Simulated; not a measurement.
# Molecular dynamics, with input and output: GaNH4O (part 1 of 3)

System: GaNH4O.
Method: RKS PBE/def2-SVP.

It belongs to a series of runs on one base structure; here: dynamics from the start. Figures and captions count atoms from 1; the log counts them from 0 in places.

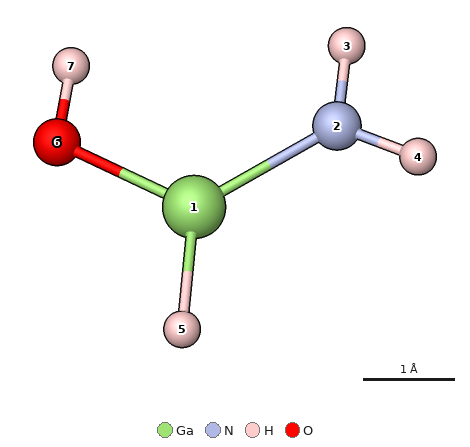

Fig. 1: The starting structure (ball-and-stick view, seen at an oblique angle; atoms are numbered from 1 in the order of the input). Sticks mark near contacts.

Input:
```yaml
crystal:
  periodic: [false, false, false]
  atoms:
    - { symbol: Ga, position_ang: [0.087742, -0.040037, 0.003875] }
    - { symbol: "N", position_ang: [-0.031228, -0.042649, 1.825482] }
    - { symbol: H, position_ang: [-0.881621, -0.220349, 2.361504] }
    - { symbol: H, position_ang: [0.76777, 0.137686, 2.434911] }
    - { symbol: H, position_ang: [1.402075, 0.235864, -0.787575] }
    - { symbol: O, position_ang: [-1.406336, -0.376922, -0.955772] }
    - { symbol: H, position_ang: [-2.188702, -0.540293, -0.398925] }
basis:
  gaussian: { orbitals: def2-SVP }
hamiltonian:
  xc: pbe
md:
  timestep: 0.5
  n_steps: 250
  ensemble: nvt_langevin
  temperature: 500.0
  initial_velocities: maxwell_boltzmann
  seed: 233314
  friction: 0.005
```

Machine: 2 threads of Arm Neoverse V1, 24 GiB of memory available, shared host.

Launch command:
```bash
dft run input.yaml --threads 2 --pin off --max-ram 3072MiB --backend cpu --events-out ev --progress --plain --runs-dir out
```

Output:
```
Engine: dft, aarch64-unknown-linux-gnu
Functional definition: PBE
  parameter kappa = 0.804
  parameter beta = 0.06672455060314922
  exchange = pbe_x(kappa = kappa, mu = beta*pi^2/3)
  correlation = pbe_c(beta = beta)
902 factors; their error is unknown
mean field evaluation 1: about -55945.0870 eV, gradient 9.0e1 eV
mean field evaluation 2: about -55883.4157 eV, gradient 1.8e2 eV
mean field evaluation 4: about -55959.4275 eV, gradient 1.3e1 eV
mean field evaluation 8: about -55959.7946 eV, gradient 3.4e-2 eV
mean field evaluation 16: about -55959.7549 eV, gradient 4.6e-5 eV
mean field -55959.75486253 eV, -2056.4830603137 hartree, gradient 4.6e-5 eV, S^2 0.000000; 0 other end points of the search recorded, 0 dependent functions left out
the calculation of the forces begins
reference -55959.75489912 eV, -2056.4830616585 hartree; 25, 25 occupied and 55, 55 virtual orbitals, 902 factors
md step     0: t =     0.00 fs  T =   428.6 K  F+E_penalty+E_count = -55959.75486253 eV  E_kin = 0.387780 eV  (25 SCF iters)
these checks for a lower state are left out or cut short: starts, cluster_reference, orbital_swaps, neighbouring_geometries, increment
902 factors; their error is unknown
mean field -55959.74789853 eV, -2056.4828043916 hartree, gradient 2.7e-5 eV, S^2 0.000000; 0 other end points of the search recorded, 0 dependent functions left out
the calculation of the forces begins
reference -55959.74793508 eV, -2056.4828057347 hartree; 25, 25 occupied and 55, 55 virtual orbitals, 902 factors
md step     1: t =     0.50 fs  T =   422.2 K  F+E_penalty+E_count = -55959.74789853 eV  E_kin = 0.382057 eV  (26 SCF iters)
[... from here on the SCF iterations and repeated set-up lines of each step are left out, up to the last step ...]
md step     2: t =     1.00 fs  T =   401.6 K  F+E_penalty+E_count = -55959.72855290 eV  E_kin = 0.363338 eV  (26 SCF iters)
md step     3: t =     1.50 fs  T =   375.2 K  F+E_penalty+E_count = -55959.70413875 eV  E_kin = 0.339494 eV  (27 SCF iters)
md step     4: t =     2.00 fs  T =   345.7 K  F+E_penalty+E_count = -55959.68599729 eV  E_kin = 0.312809 eV  (27 SCF iters)
md step     5: t =     2.50 fs  T =   343.5 K  F+E_penalty+E_count = -55959.68203968 eV  E_kin = 0.310763 eV  (28 SCF iters)
md step     6: t =     3.00 fs  T =   341.3 K  F+E_penalty+E_count = -55959.68933347 eV  E_kin = 0.308835 eV  (28 SCF iters)
md step     7: t =     3.50 fs  T =   339.2 K  F+E_penalty+E_count = -55959.69816326 eV  E_kin = 0.306871 eV  (28 SCF iters)
md step     8: t =     4.00 fs  T =   344.1 K  F+E_penalty+E_count = -55959.70061574 eV  E_kin = 0.311309 eV  (28 SCF iters)
md step     9: t =     4.50 fs  T =   337.9 K  F+E_penalty+E_count = -55959.69158941 eV  E_kin = 0.305758 eV  (28 SCF iters)
md step    10: t =     5.00 fs  T =   299.3 K  F+E_penalty+E_count = -55959.67023000 eV  E_kin = 0.270857 eV  (28 SCF iters)
md step    11: t =     5.50 fs  T =   273.7 K  F+E_penalty+E_count = -55959.64231578 eV  E_kin = 0.247646 eV  (28 SCF iters)
md step    12: t =     6.00 fs  T =   245.8 K  F+E_penalty+E_count = -55959.61571333 eV  E_kin = 0.222447 eV  (28 SCF iters)
md step    13: t =     6.50 fs  T =   237.1 K  F+E_penalty+E_count = -55959.59752053 eV  E_kin = 0.214551 eV  (27 SCF iters)
md step    14: t =     7.00 fs  T =   200.6 K  F+E_penalty+E_count = -55959.59116994 eV  E_kin = 0.181463 eV  (28 SCF iters)
md step    15: t =     7.50 fs  T =   209.6 K  F+E_penalty+E_count = -55959.59670981 eV  E_kin = 0.189669 eV  (28 SCF iters)
md step    16: t =     8.00 fs  T =   225.0 K  F+E_penalty+E_count = -55959.61182996 eV  E_kin = 0.203609 eV  (28 SCF iters)
md step    17: t =     8.50 fs  T =   257.3 K  F+E_penalty+E_count = -55959.62887312 eV  E_kin = 0.232806 eV  (28 SCF iters)
md step    18: t =     9.00 fs  T =   253.5 K  F+E_penalty+E_count = -55959.63996419 eV  E_kin = 0.229351 eV  (26 SCF iters)
md step    19: t =     9.50 fs  T =   246.6 K  F+E_penalty+E_count = -55959.64111465 eV  E_kin = 0.223097 eV  (28 SCF iters)
md step    20: t =    10.00 fs  T =   251.5 K  F+E_penalty+E_count = -55959.63031169 eV  E_kin = 0.227567 eV  (28 SCF iters)
md step    21: t =    10.50 fs  T =   238.6 K  F+E_penalty+E_count = -55959.61007939 eV  E_kin = 0.215852 eV  (28 SCF iters)
md step    22: t =    11.00 fs  T =   206.5 K  F+E_penalty+E_count = -55959.58702490 eV  E_kin = 0.186888 eV  (28 SCF iters)
md step    23: t =    11.50 fs  T =   189.1 K  F+E_penalty+E_count = -55959.57049334 eV  E_kin = 0.171133 eV  (28 SCF iters)
md step    24: t =    12.00 fs  T =   168.5 K  F+E_penalty+E_count = -55959.56858034 eV  E_kin = 0.152452 eV  (28 SCF iters)
md step    25: t =    12.50 fs  T =   201.4 K  F+E_penalty+E_count = -55959.58096866 eV  E_kin = 0.182263 eV  (28 SCF iters)
md step    26: t =    13.00 fs  T =   231.6 K  F+E_penalty+E_count = -55959.59772659 eV  E_kin = 0.209568 eV  (28 SCF iters)
md step    27: t =    13.50 fs  T =   239.5 K  F+E_penalty+E_count = -55959.60749585 eV  E_kin = 0.216720 eV  (28 SCF iters)
md step    28: t =    14.00 fs  T =   241.3 K  F+E_penalty+E_count = -55959.60594974 eV  E_kin = 0.218344 eV  (28 SCF iters)
md step    29: t =    14.50 fs  T =   231.4 K  F+E_penalty+E_count = -55959.59433109 eV  E_kin = 0.209355 eV  (29 SCF iters)
md step    30: t =    15.00 fs  T =   213.3 K  F+E_penalty+E_count = -55959.57719792 eV  E_kin = 0.192959 eV  (28 SCF iters)
md step    31: t =    15.50 fs  T =   197.3 K  F+E_penalty+E_count = -55959.55966766 eV  E_kin = 0.178547 eV  (28 SCF iters)
md step    32: t =    16.00 fs  T =   188.3 K  F+E_penalty+E_count = -55959.54653660 eV  E_kin = 0.170398 eV  (28 SCF iters)
md step    33: t =    16.50 fs  T =   190.9 K  F+E_penalty+E_count = -55959.54364076 eV  E_kin = 0.172761 eV  (28 SCF iters)
md step    34: t =    17.00 fs  T =   217.0 K  F+E_penalty+E_count = -55959.55354783 eV  E_kin = 0.196361 eV  (28 SCF iters)
md step    35: t =    17.50 fs  T =   245.9 K  F+E_penalty+E_count = -55959.57421866 eV  E_kin = 0.222475 eV  (28 SCF iters)
md step    36: t =    18.00 fs  T =   274.5 K  F+E_penalty+E_count = -55959.59968610 eV  E_kin = 0.248367 eV  (28 SCF iters)
md step    37: t =    18.50 fs  T =   298.3 K  F+E_penalty+E_count = -55959.62223080 eV  E_kin = 0.269918 eV  (26 SCF iters)
md step    38: t =    19.00 fs  T =   330.5 K  F+E_penalty+E_count = -55959.63467008 eV  E_kin = 0.299007 eV  (28 SCF iters)
md step    39: t =    19.50 fs  T =   328.7 K  F+E_penalty+E_count = -55959.63244971 eV  E_kin = 0.297446 eV  (28 SCF iters)
md step    40: t =    20.00 fs  T =   306.1 K  F+E_penalty+E_count = -55959.61770093 eV  E_kin = 0.276930 eV  (28 SCF iters)
md step    41: t =    20.50 fs  T =   274.3 K  F+E_penalty+E_count = -55959.60134651 eV  E_kin = 0.248159 eV  (28 SCF iters)
md step    42: t =    21.00 fs  T =   277.2 K  F+E_penalty+E_count = -55959.59527789 eV  E_kin = 0.250796 eV  (28 SCF iters)
md step    43: t =    21.50 fs  T =   275.9 K  F+E_penalty+E_count = -55959.60561236 eV  E_kin = 0.249632 eV  (28 SCF iters)
md step    44: t =    22.00 fs  T =   316.9 K  F+E_penalty+E_count = -55959.62816208 eV  E_kin = 0.286777 eV  (28 SCF iters)
md step    45: t =    22.50 fs  T =   339.3 K  F+E_penalty+E_count = -55959.64936844 eV  E_kin = 0.307015 eV  (28 SCF iters)
md step    46: t =    23.00 fs  T =   341.1 K  F+E_penalty+E_count = -55959.65959582 eV  E_kin = 0.308632 eV  (28 SCF iters)
md step    47: t =    23.50 fs  T =   318.9 K  F+E_penalty+E_count = -55959.65652195 eV  E_kin = 0.288503 eV  (28 SCF iters)
md step    48: t =    24.00 fs  T =   297.8 K  F+E_penalty+E_count = -55959.64323149 eV  E_kin = 0.269445 eV  (28 SCF iters)
md step    49: t =    24.50 fs  T =   292.0 K  F+E_penalty+E_count = -55959.62410177 eV  E_kin = 0.264192 eV  (28 SCF iters)
md step    50: t =    25.00 fs  T =   276.4 K  F+E_penalty+E_count = -55959.60405513 eV  E_kin = 0.250104 eV  (28 SCF iters)
md step    51: t =    25.50 fs  T =   263.1 K  F+E_penalty+E_count = -55959.58766663 eV  E_kin = 0.238088 eV  (28 SCF iters)
md step    52: t =    26.00 fs  T =   245.6 K  F+E_penalty+E_count = -55959.58010213 eV  E_kin = 0.222193 eV  (28 SCF iters)
md step    53: t =    26.50 fs  T =   255.2 K  F+E_penalty+E_count = -55959.58447251 eV  E_kin = 0.230919 eV  (28 SCF iters)
md step    54: t =    27.00 fs  T =   276.8 K  F+E_penalty+E_count = -55959.59834663 eV  E_kin = 0.250432 eV  (28 SCF iters)
md step    55: t =    27.50 fs  T =   301.0 K  F+E_penalty+E_count = -55959.61382975 eV  E_kin = 0.272359 eV  (28 SCF iters)
md step    56: t =    28.00 fs  T =   291.5 K  F+E_penalty+E_count = -55959.62302575 eV  E_kin = 0.263717 eV  (26 SCF iters)
md step    57: t =    28.50 fs  T =   277.7 K  F+E_penalty+E_count = -55959.62025424 eV  E_kin = 0.251261 eV  (28 SCF iters)
md step    58: t =    29.00 fs  T =   269.0 K  F+E_penalty+E_count = -55959.60447813 eV  E_kin = 0.243401 eV  (28 SCF iters)
md step    59: t =    29.50 fs  T =   252.9 K  F+E_penalty+E_count = -55959.58106825 eV  E_kin = 0.228821 eV  (27 SCF iters)
md step    60: t =    30.00 fs  T =   233.6 K  F+E_penalty+E_count = -55959.56195673 eV  E_kin = 0.211405 eV  (27 SCF iters)
md step    61: t =    30.50 fs  T =   256.0 K  F+E_penalty+E_count = -55959.55383204 eV  E_kin = 0.231598 eV  (28 SCF iters)
md step    62: t =    31.00 fs  T =   277.9 K  F+E_penalty+E_count = -55959.55692052 eV  E_kin = 0.251404 eV  (28 SCF iters)
md step    63: t =    31.50 fs  T =   278.5 K  F+E_penalty+E_count = -55959.56666861 eV  E_kin = 0.251967 eV  (28 SCF iters)
md step    64: t =    32.00 fs  T =   296.1 K  F+E_penalty+E_count = -55959.57651697 eV  E_kin = 0.267962 eV  (28 SCF iters)
md step    65: t =    32.50 fs  T =   287.1 K  F+E_penalty+E_count = -55959.57918220 eV  E_kin = 0.259780 eV  (28 SCF iters)
md step    66: t =    33.00 fs  T =   275.2 K  F+E_penalty+E_count = -55959.57050878 eV  E_kin = 0.248988 eV  (28 SCF iters)
md step    67: t =    33.50 fs  T =   234.5 K  F+E_penalty+E_count = -55959.55193632 eV  E_kin = 0.212176 eV  (28 SCF iters)
md step    68: t =    34.00 fs  T =   228.3 K  F+E_penalty+E_count = -55959.52852427 eV  E_kin = 0.206592 eV  (29 SCF iters)
md step    69: t =    34.50 fs  T =   189.5 K  F+E_penalty+E_count = -55959.50622065 eV  E_kin = 0.171496 eV  (28 SCF iters)
md step    70: t =    35.00 fs  T =   170.5 K  F+E_penalty+E_count = -55959.49273958 eV  E_kin = 0.154301 eV  (28 SCF iters)
md step    71: t =    35.50 fs  T =   183.1 K  F+E_penalty+E_count = -55959.49351030 eV  E_kin = 0.165672 eV  (28 SCF iters)
md step    72: t =    36.00 fs  T =   197.7 K  F+E_penalty+E_count = -55959.50783372 eV  E_kin = 0.178885 eV  (28 SCF iters)
md step    73: t =    36.50 fs  T =   216.0 K  F+E_penalty+E_count = -55959.53085520 eV  E_kin = 0.195478 eV  (29 SCF iters)
md step    74: t =    37.00 fs  T =   231.1 K  F+E_penalty+E_count = -55959.55274328 eV  E_kin = 0.209113 eV  (28 SCF iters)
md step    75: t =    37.50 fs  T =   242.2 K  F+E_penalty+E_count = -55959.56564535 eV  E_kin = 0.219179 eV  (26 SCF iters)
md step    76: t =    38.00 fs  T =   227.9 K  F+E_penalty+E_count = -55959.56675242 eV  E_kin = 0.206171 eV  (28 SCF iters)
md step    77: t =    38.50 fs  T =   229.5 K  F+E_penalty+E_count = -55959.55751871 eV  E_kin = 0.207652 eV  (28 SCF iters)
md step    78: t =    39.00 fs  T =   214.8 K  F+E_penalty+E_count = -55959.54254422 eV  E_kin = 0.194345 eV  (27 SCF iters)
md step    79: t =    39.50 fs  T =   204.8 K  F+E_penalty+E_count = -55959.53151817 eV  E_kin = 0.185349 eV  (27 SCF iters)
md step    80: t =    40.00 fs  T =   205.9 K  F+E_penalty+E_count = -55959.53199213 eV  E_kin = 0.186286 eV  (27 SCF iters)
md step    81: t =    40.50 fs  T =   220.5 K  F+E_penalty+E_count = -55959.54597747 eV  E_kin = 0.199497 eV  (27 SCF iters)
md step    82: t =    41.00 fs  T =   254.0 K  F+E_penalty+E_count = -55959.56885060 eV  E_kin = 0.229833 eV  (27 SCF iters)
md step    83: t =    41.50 fs  T =   290.7 K  F+E_penalty+E_count = -55959.59165875 eV  E_kin = 0.263005 eV  (27 SCF iters)
md step    84: t =    42.00 fs  T =   301.9 K  F+E_penalty+E_count = -55959.60694937 eV  E_kin = 0.273171 eV  (27 SCF iters)
md step    85: t =    42.50 fs  T =   304.6 K  F+E_penalty+E_count = -55959.61155244 eV  E_kin = 0.275604 eV  (28 SCF iters)
md step    86: t =    43.00 fs  T =   285.4 K  F+E_penalty+E_count = -55959.60713399 eV  E_kin = 0.258191 eV  (28 SCF iters)
md step    87: t =    43.50 fs  T =   268.1 K  F+E_penalty+E_count = -55959.59815046 eV  E_kin = 0.242568 eV  (28 SCF iters)
md step    88: t =    44.00 fs  T =   267.0 K  F+E_penalty+E_count = -55959.58974577 eV  E_kin = 0.241605 eV  (28 SCF iters)
md step    89: t =    44.50 fs  T =   257.0 K  F+E_penalty+E_count = -55959.58613405 eV  E_kin = 0.232572 eV  (28 SCF iters)
md step    90: t =    45.00 fs  T =   256.3 K  F+E_penalty+E_count = -55959.59160280 eV  E_kin = 0.231940 eV  (28 SCF iters)
md step    91: t =    45.50 fs  T =   270.7 K  F+E_penalty+E_count = -55959.60660441 eV  E_kin = 0.244893 eV  (28 SCF iters)
md step    92: t =    46.00 fs  T =   288.4 K  F+E_penalty+E_count = -55959.62575313 eV  E_kin = 0.260985 eV  (29 SCF iters)
md step    93: t =    46.50 fs  T =   305.2 K  F+E_penalty+E_count = -55959.64306224 eV  E_kin = 0.276171 eV  (28 SCF iters)
md step    94: t =    47.00 fs  T =   311.0 K  F+E_penalty+E_count = -55959.65358708 eV  E_kin = 0.281438 eV  (26 SCF iters)
md step    95: t =    47.50 fs  T =   297.8 K  F+E_penalty+E_count = -55959.65427560 eV  E_kin = 0.269436 eV  (28 SCF iters)
md step    96: t =    48.00 fs  T =   268.4 K  F+E_penalty+E_count = -55959.64546883 eV  E_kin = 0.242870 eV  (28 SCF iters)
md step    97: t =    48.50 fs  T =   263.5 K  F+E_penalty+E_count = -55959.63067028 eV  E_kin = 0.238463 eV  (28 SCF iters)
md step    98: t =    49.00 fs  T =   258.0 K  F+E_penalty+E_count = -55959.61488688 eV  E_kin = 0.233467 eV  (29 SCF iters)
md step    99: t =    49.50 fs  T =   268.8 K  F+E_penalty+E_count = -55959.60511181 eV  E_kin = 0.243218 eV  (26 SCF iters)
md step   100: t =    50.00 fs  T =   275.9 K  F+E_penalty+E_count = -55959.60674846 eV  E_kin = 0.249595 eV  (28 SCF iters)
md step   101: t =    50.50 fs  T =   292.0 K  F+E_penalty+E_count = -55959.61731083 eV  E_kin = 0.264171 eV  (28 SCF iters)
md step   102: t =    51.00 fs  T =   296.6 K  F+E_penalty+E_count = -55959.63058550 eV  E_kin = 0.268392 eV  (28 SCF iters)
md step   103: t =    51.50 fs  T =   322.7 K  F+E_penalty+E_count = -55959.64045563 eV  E_kin = 0.292028 eV  (28 SCF iters)
md step   104: t =    52.00 fs  T =   350.4 K  F+E_penalty+E_count = -55959.64207353 eV  E_kin = 0.317032 eV  (28 SCF iters)
md step   105: t =    52.50 fs  T =   344.9 K  F+E_penalty+E_count = -55959.63418280 eV  E_kin = 0.312116 eV  (28 SCF iters)
md step   106: t =    53.00 fs  T =   332.3 K  F+E_penalty+E_count = -55959.61961880 eV  E_kin = 0.300701 eV  (28 SCF iters)
md step   107: t =    53.50 fs  T =   320.6 K  F+E_penalty+E_count = -55959.60388700 eV  E_kin = 0.290062 eV  (29 SCF iters)
md step   108: t =    54.00 fs  T =   305.5 K  F+E_penalty+E_count = -55959.59129121 eV  E_kin = 0.276405 eV  (28 SCF iters)
md step   109: t =    54.50 fs  T =   290.8 K  F+E_penalty+E_count = -55959.58546998 eV  E_kin = 0.263129 eV  (28 SCF iters)
md step   110: t =    55.00 fs  T =   294.1 K  F+E_penalty+E_count = -55959.58863031 eV  E_kin = 0.266078 eV  (28 SCF iters)
md step   111: t =    55.50 fs  T =   312.3 K  F+E_penalty+E_count = -55959.59848987 eV  E_kin = 0.282597 eV  (28 SCF iters)
```

Timing: the PBE/def2-SVP dynamics run behind this (7 atoms in its input) needed 4.1 min (wall time) on 2 threads of Arm Neoverse V1. The machine was shared, and the program was a development build.
